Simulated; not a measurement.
# C$_{2}$HFMgO (SMILES O=C=[CH][Mg][F]): what the fields show

Input

```
crystal:
  periodic: [false, false, false]
  atoms:
    - symbol: C
      position_ang: [-0.535954, 1.176165, -1.114817]
    - symbol: C
      position_ang: [-0.610324, -0.128200, -1.027454]
    - symbol: F
      position_ang: [1.602347, -2.119692, 1.319419]
    - symbol: Mg
      position_ang: [0.588244, -1.169693, 0.239644]
    - symbol: O
      position_ang: [-0.417049, 2.335538, -1.142177]
    - symbol: H
      position_ang: [-1.343285, -0.634500, -1.664476]
basis:
  gaussian:
    orbitals: def2-TZVPD
hamiltonian:
  xc: {name: PBE0}
output:
  forces: true
  orbitals: {seedname: orbitals}
```

Command:

```sh
dft run input.yaml --threads 2 --pin off --max-ram 4350MiB --events-out events.jsonl --progress --plain --runs-dir runs
```

Geometry: PBE0-D3(BJ)/def2-SVP.

Theory: isolated molecule in a Gaussian basis; Kohn-Sham density functional theory, functional PBE0.

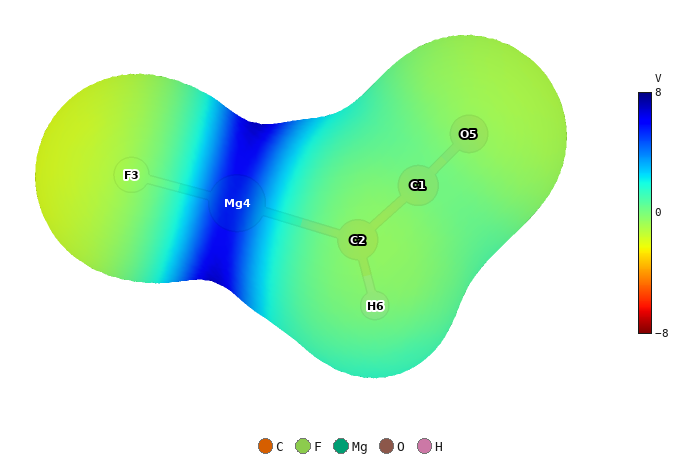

Figure 1. The molecular electrostatic potential painted on the density surface at 0.002 e/bohr³, seen across its widest extent; the colour scale runs from red (negative) to blue (positive).

**Which sites attract a positive test charge, and which a negative one?**

A positive charge is drawn to the negative regions and a negative charge to the positive ones. The most negative region (about −1.8 V) lies over F3, the most positive (about +6.8 V) over Mg4.

**How polar is the molecule by this calculation?**

Its dipole moment is 1.84 D.

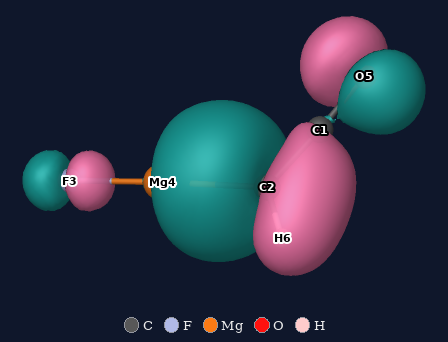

Figure 2. The HOMO−1 at ±0.1 Å⁻³ᐟ² (teal and pink are the two phases), seen at a tilt.

**Describe this orbital and give its energy.**

By Hirshfeld shares it lies mainly on C2 (about 45 %), O5 (about 20 %), Mg4 (about 15 %), C1 (about 10 %) and H6 (about 5 %); it is symmetric in the molecular plane (an in-plane orbital: σ, lone-pair or in-plane π type). Its energy is −9.09 eV.

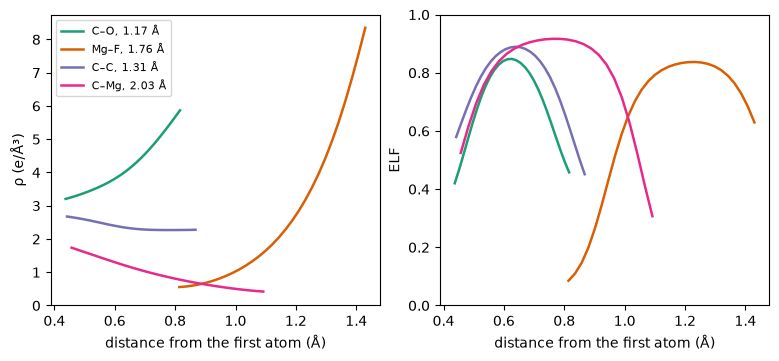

Figure 3. Total electron density and electron localisation function along straight lines between neighbouring atoms. The curves leave out the atomic cores.

**What can be read from the curves?**

C–O (1.17 Å): the density is about 3.7 e/Å³ at the midpoint; the ELF peaks at about 0.85 between the atoms; a multiple bond.
Mg–F (1.76 Å): ρ is about 0.63 e/Å³ halfway; the ELF peaks at about 0.85 in the valence shell of F, 0.5 Å from its nucleus, and is about 0.20 at the midpoint (a closed-shell, largely ionic contact).
C–C (1.31 Å): ρ at the midpoint is about 2.3 e/Å³; the ELF peaks at about 0.90 between the atoms; a multiple bond.
C–Mg (2.03 Å): the density is about 0.48 e/Å³ at the midpoint; the ELF peaks at about 0.90 in the valence shell of C, 0.8 Å from its nucleus, and is about 0.65 at the midpoint.

Timing: the run behind this (6 atoms in its input) took 13 s on 2 threads of Intel Xeon at 2.5 GHz (Skylake/Cascade Lake). The host was shared with other jobs. The program was a development build.
